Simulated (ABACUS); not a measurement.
## Run report: DyAgB$_{4}$F$_{16}$, band-structure run (part 1 of 3)

DyAgB$_{4}$F$_{16}$ (P1, 22 atoms in the cell), computed with Kohn-Sham DFT of a periodic cell, PBE, PseudoDojo NC SR 0.4.1 PBE standard, lanthanides 3+ (f in core), no spin polarisation (ABACUS 3.10.1).

The structure was built on a prototype by a generator; it need not be a known phase. It belongs to a series of runs on one base structure; here: bands on the converged density.

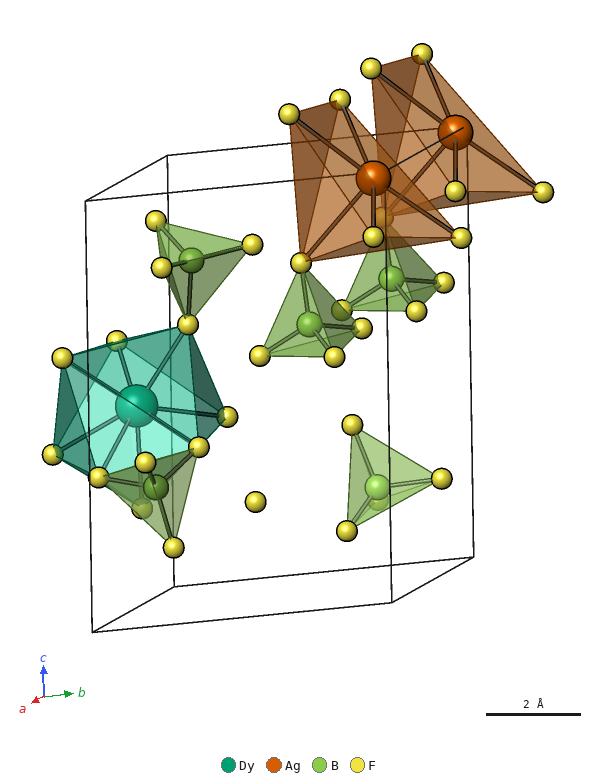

**Figure 1.** The structure as given in the input (polyhedral view of the cell of the calculation, seen slightly off an axis; polyhedra are completed across the faces of the cell). An atom can appear more than once, as a periodic image.

The input:
```
INPUT_PARAMETERS
suffix              DyAgB4F16
calculation         nscf
basis_type          lcao
pseudo_dir          ./
orbital_dir         ./
symmetry            -1
dft_functional      pbe
ecutwfc             100.0
pseudo_rcut         10
nspin               1
nbands              99
ks_solver           genelpa
smearing_method     fd
smearing_sigma      0.00367493
scf_thr             1e-07
scf_nmax            100
mixing_type         broyden
mixing_beta         0.7
init_chg            file
out_band            1
```

File STRU:
```
ATOMIC_SPECIES
Dy 162.5000 Dy.upf
Ag 107.8682 Ag.upf
B 10.8100 B.upf
F 18.9984 F.upf

NUMERICAL_ORBITAL
Dy_confined-atom_8au_4s3p3d1f.orb
Ag_confined-atom_7au_4s3p3d1f.orb
B_confined-atom_7au_3s3p2d1f.orb
F_confined-atom_6au_3s3p2d1f.orb

LATTICE_CONSTANT
10.2175810923

LATTICE_VECTORS
0.9997186814 -0.0230778717 -0.0054744751
0.0279864045 1.2709918691 0.0300078914
0.0979468672 0.2328297960 1.7423941114

ATOMIC_POSITIONS
Cartesian

Dy
0.0
1
0.5661522495 0.1329784196 0.8210552716 1 1 1

Ag
0.0
1
0.1266730947 1.4529862203 1.7483290388 1 1 1

B
0.0
4
1.0182375275 0.3251947783 0.5579358315 1 1 1
0.6362632604 0.4617295831 1.3964830978 1 1 1
0.5180223679 1.0753318500 0.4135266873 1 1 1
1.0801683906 1.0703759236 1.1714435195 1 1 1

F
0.0
16
0.2424106903 0.3939856465 0.6997734225 1 1 1
0.9520492609 0.0696155074 0.6052415559 1 1 1
0.0412365350 0.3979161039 0.3201516392 1 1 1
0.8175253288 0.4560486122 0.6747829837 1 1 1
0.5673323621 0.7000911037 1.4301350474 1 1 1
0.8921287733 0.4217873040 1.4155572945 1 1 1
0.5098207779 0.2912773150 1.5463675846 1 1 1
0.5704458901 0.3913313657 1.1311119850 1 1 1
0.2931283882 0.9937844127 0.3286824417 1 1 1
0.4902446724 0.0761558808 0.3977307649 1 1 1
0.5500648837 1.0144813446 0.6754300505 1 1 1
0.7162588887 0.9929755090 0.2777581986 1 1 1
0.0794787934 0.8706020087 1.0661449390 1 1 1
0.2812881071 1.2492622744 1.0694059134 1 1 1
0.1033550040 1.0989802220 1.4287135986 1 1 1
0.8510244831 1.2082774950 1.1043688862 1 1 1
```

File KPT:
```
K_POINTS
11
Line
-0.50000000 0.00000000 0.00000000 6 // X
0.00000000 0.00000000 0.00000000 6 // G
0.00000000 0.50000000 0.00000000 1 // Y
-0.50000000 0.50000000 0.00000000 6 // L
0.00000000 0.00000000 0.00000000 6 // G
0.00000000 -0.50000000 -0.50000000 1 // Z
-0.50000000 -0.50000000 -0.50000000 6 // N
0.00000000 0.00000000 0.00000000 6 // G
0.00000000 0.00000000 -0.50000000 1 // M
-0.50000000 0.00000000 -0.50000000 6 // R
0.00000000 0.00000000 0.00000000 1 // G
```

Hardware: 8 threads of Intel Xeon (Granite Rapids), 32 GiB of memory available, shared host.

Launch command:
```bash
OMP_NUM_THREADS=1 mpirun -np 8 abacus > log
```

What the program printed:
```
ABACUS v3.10.1

               Atomic-orbital Based Ab-initio Computation at UStc

 ------------------------------------------------------------------------------------

 READING GENERAL INFORMATION
                           global_out_dir = OUT.DyAgB4F16/
                           global_in_card = INPUT
                               pseudo_dir = ./
                              orbital_dir = ./
                                    DSIZE = 8
                                    GSIZE = 1

 READING UNITCELL INFORMATION
                                    ntype = 4
                  lattice constant (Bohr) = 10.2176
              lattice constant (Angstrom) = 5.40691

 READING ATOM TYPE 1
                               atom label = Dy
                      L=0, number of zeta = 4
                      L=1, number of zeta = 3
                      L=2, number of zeta = 3
                      L=3, number of zeta = 1
             number of atom for this type = 1

 READING ATOM TYPE 2
                               atom label = Ag
                      L=0, number of zeta = 4
                      L=1, number of zeta = 3
                      L=2, number of zeta = 3
                      L=3, number of zeta = 1
             number of atom for this type = 1

 READING ATOM TYPE 3
                               atom label = B
                      L=0, number of zeta = 3
                      L=1, number of zeta = 3
                      L=2, number of zeta = 2
                      L=3, number of zeta = 1
             number of atom for this type = 4

 READING ATOM TYPE 4
                               atom label = F
                      L=0, number of zeta = 3
                      L=1, number of zeta = 3
                      L=2, number of zeta = 2
                      L=3, number of zeta = 1
             number of atom for this type = 16

                        TOTAL ATOM NUMBER = 22
CARTESIAN COORDINATES ( UNIT =      10.217581092300 Bohr ).
    atom                   x                   y                   z     mag                  vx                  vy                  vz
tauc_Dy1            0.5661522495        0.1329784196        0.8210552716  0.0000        0.0000000000        0.0000000000        0.0000000000
tauc_Ag1            0.1266730947        1.4529862203        1.7483290388  0.0000        0.0000000000        0.0000000000        0.0000000000
tauc_B1            1.0182375275        0.3251947783        0.5579358315  0.0000        0.0000000000        0.0000000000        0.0000000000
tauc_B2            0.6362632604        0.4617295831        1.3964830978  0.0000        0.0000000000        0.0000000000        0.0000000000
tauc_B3            0.5180223679        1.0753318500        0.4135266873  0.0000        0.0000000000        0.0000000000        0.0000000000
tauc_B4            1.0801683906        1.0703759236        1.1714435195  0.0000        0.0000000000        0.0000000000        0.0000000000
tauc_F1            0.2424106903        0.3939856465        0.6997734225  0.0000        0.0000000000        0.0000000000        0.0000000000
tauc_F2            0.9520492609        0.0696155074        0.6052415559  0.0000        0.0000000000        0.0000000000        0.0000000000
tauc_F3            0.0412365350        0.3979161039        0.3201516392  0.0000        0.0000000000        0.0000000000        0.0000000000
tauc_F4            0.8175253288        0.4560486122        0.6747829837  0.0000        0.0000000000        0.0000000000        0.0000000000
tauc_F5            0.5673323621        0.7000911037        1.4301350474  0.0000        0.0000000000        0.0000000000        0.0000000000
tauc_F6            0.8921287733        0.4217873040        1.4155572945  0.0000        0.0000000000        0.0000000000        0.0000000000
tauc_F7            0.5098207779        0.2912773150        1.5463675846  0.0000        0.0000000000        0.0000000000        0.0000000000
tauc_F8            0.5704458901        0.3913313657        1.1311119850  0.0000        0.0000000000        0.0000000000        0.0000000000
tauc_F9            0.2931283882        0.9937844127        0.3286824417  0.0000        0.0000000000        0.0000000000        0.0000000000
tauc_F10           0.4902446724        0.0761558808        0.3977307649  0.0000        0.0000000000        0.0000000000        0.0000000000
tauc_F11           0.5500648837        1.0144813446        0.6754300505  0.0000        0.0000000000        0.0000000000        0.0000000000
tauc_F12           0.7162588887        0.9929755090        0.2777581986  0.0000        0.0000000000        0.0000000000        0.0000000000
tauc_F13           0.0794787934        0.8706020087        1.0661449390  0.0000        0.0000000000        0.0000000000        0.0000000000
tauc_F14           0.2812881071        1.2492622744        1.0694059134  0.0000        0.0000000000        0.0000000000        0.0000000000
tauc_F15           0.1033550040        1.0989802220        1.4287135986  0.0000        0.0000000000        0.0000000000        0.0000000000
tauc_F16           0.8510244831        1.2082774950        1.1043688862  0.0000        0.0000000000        0.0000000000        0.0000000000

                          Volume (Bohr^3) = 2355.99
                             Volume (A^3) = 349.122

 Lattice vectors: (Cartesian coordinate: in unit of a_0)
            +0.999719          -0.0230779         -0.00547448
           +0.0279864            +1.27099          +0.0300079
           +0.0979469            +0.23283            +1.74239
 Reciprocal vectors: (Cartesian coordinate: in unit of 2 pi/a_0)
             +0.99951          -0.0207475           -0.053414
           +0.0176288           +0.788911            -0.10641
          +0.00283678           -0.013652           +0.575588
 The esolver type has been set to : ksdft_lcao

                PAO radial cut off (Bohr) = 10

 Read in pseudopotential file is Dy.upf
                     pseudopotential type = NC
          exchange-correlation functional = PBE
                 nonlocal core correction = 1
                        valence electrons = 11
                                     lmax = 3
                           number of zeta = 4
                     number of projectors = 7
                           L of projector = 0
                           L of projector = 0
                           L of projector = 1
                           L of projector = 1
                           L of projector = 2
                           L of projector = 2
                           L of projector = 3
                PAO radial cut off (Bohr) = 10

 Read in pseudopotential file is Ag.upf
                     pseudopotential type = NC
          exchange-correlation functional = PBE
                 nonlocal core correction = 1
                        valence electrons = 19
                                     lmax = 2
                           number of zeta = 4
                     number of projectors = 6
                           L of projector = 0
                           L of projector = 0
                           L of projector = 1
                           L of projector = 1
                           L of projector = 2
                           L of projector = 2
                PAO radial cut off (Bohr) = 10

 Read in pseudopotential file is B.upf
                     pseudopotential type = NC
          exchange-correlation functional = PBE
                 nonlocal core correction = 1
                        valence electrons = 3
                                     lmax = 1
                           number of zeta = 2
                     number of projectors = 4
                           L of projector = 0
                           L of projector = 0
                           L of projector = 1
                           L of projector = 1
                PAO radial cut off (Bohr) = 10

 Read in pseudopotential file is F.upf
                     pseudopotential type = NC
          exchange-correlation functional = PBE
                 nonlocal core correction = 1
                        valence electrons = 7
                                     lmax = 2
                           number of zeta = 2
                     number of projectors = 5
                           L of projector = 0
                           L of projector = 0
                           L of projector = 1
                           L of projector = 1
                           L of projector = 2
     initial pseudo atomic orbital number = 100

 SETUP THE ELECTRONS NUMBER
            electron number of element Dy = 11
      total electron number of element Dy = 11
            electron number of element Ag = 19
      total electron number of element Ag = 19
             electron number of element B = 3
       total electron number of element B = 12
             electron number of element F = 7
       total electron number of element F = 112
            AUTOSET number of electrons:  = 154
                           occupied bands = 77
                                   NLOCAL = 650
                                   NBANDS = 99
                                   NBANDS = 99
                                   NLOCAL = 650

%%%%%%%%%%%%%%%%%%%%%%%%%%%%%%%%%%%%%%%%%%%%%%%%%%%%%%%%%%%%%%%%%%%%%%%%%%%%%%%%%%%%%%%%%%%%%%%%%%%%%%%%%%
 Warning: the number of valence electrons in pseudopotential > 11 for Ag: [Kr] 4d10 5s1
 Pseudopotentials with additional electrons can yield (more) accurate outcomes, but may be less efficient.
 If you're confident that your chosen pseudopotential is appropriate, you can safely ignore this warning.
%%%%%%%%%%%%%%%%%%%%%%%%%%%%%%%%%%%%%%%%%%%%%%%%%%%%%%%%%%%%%%%%%%%%%%%%%%%%%%%%%%%%%%%%%%%%%%%%%%%%%%%%%%

 SETUP THE PLANE WAVE BASIS
 energy cutoff for charge/potential (unit:Ry) = 400
            fft grid for charge/potential = [ 72, 90, 120 ]
                        fft grid division = [ 4, 5, 3 ]
        big fft grid for charge/potential = [ 18, 18, 40 ]
                                     nbxx = 1620
                                     nrxx = 97200

 SETUP PLANE WAVES FOR CHARGE/POTENTIAL
                    number of plane waves = 318389
                         number of sticks = 4229

 PARALLEL PW FOR CHARGE/POTENTIAL
     PROC   COLUMNS(POT)             PW
        1            528          39798
        2            529          39800
        3            529          39799
        4            529          39799
        5            528          39797
        6            529          39800
        7            529          39799
        8            528          39797
 --------------- sum -------------------
        8           4229         318389
                            number of |g| = 37664
                                  max |g| = 1057.77
                                  min |g| = 1.65019

----------- Double Check Mixing Parameters Begin ------------
mixing_type: broyden
mixing_beta: 0.7
mixing_gg0: 1
mixing_gg0_min: 0.1
mixing_ndim: 8
----------- Double Check Mixing Parameters End ------------
```

Timing: the ABACUS run behind this (22 atoms in its input, one SCF iteration) took 10 s of wall time on 8 MPI ranks of Intel Xeon 6975P-C (Granite Rapids). The machine was shared, so the time is rough.
